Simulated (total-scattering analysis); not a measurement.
# Heating bcc W: energy and volume

432 atoms of bcc W were heated step by step at zero pressure. The method: classical molecular dynamics, EAM W potential (Zhou et al., Acta Mater. 49, 4005 (2001)). Each point is an average over 5.2 ps; the energy holds the mean potential energy and 3/2 kT of motion. The run at 4900 K is left out, neither a sound crystal nor a full liquid.

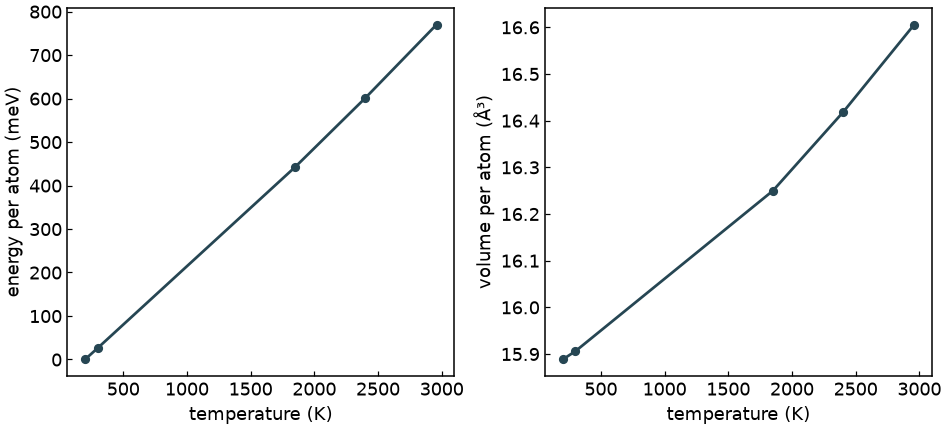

In the crystal the energy rises in a nearly straight line. Up to 1850 K its slope is 3.11 k per atom (k is Boltzmann's constant). Classical mechanics gives 3 k for atoms on harmonic springs, half in motion and half in the springs: the rule of Dulong and Petit. Quantum effects, which this run leaves out, would lower it at low temperature. The volume per atom grows with it. A straight line up to 1850 K means a linear expansion coefficient of 4.6 × 10⁻⁶ per K (a third of the relative slope of the volume). That is this potential's value, not a measured one. None of the runs shown melted in its few picoseconds. A small perfect crystal without a surface can be heated well beyond its melting point before it melts.

```
T (K)    state  energy from the first point (meV/atom)  volume (Å³/atom)
  200  crystal                                     0.0            15.888
  300  crystal                                    26.4            15.906
 1850  crystal                                   442.7            16.250
 2400  crystal                                   601.2            16.418
 2960  crystal                                   770.2            16.606
```

Unless a measurement is named, the values are calculated.

The run (LAMMPS, dynamics of 29002 steps in all, W, 432 atoms) took 45 s on 1 thread of Arm Neoverse V1, shared host.
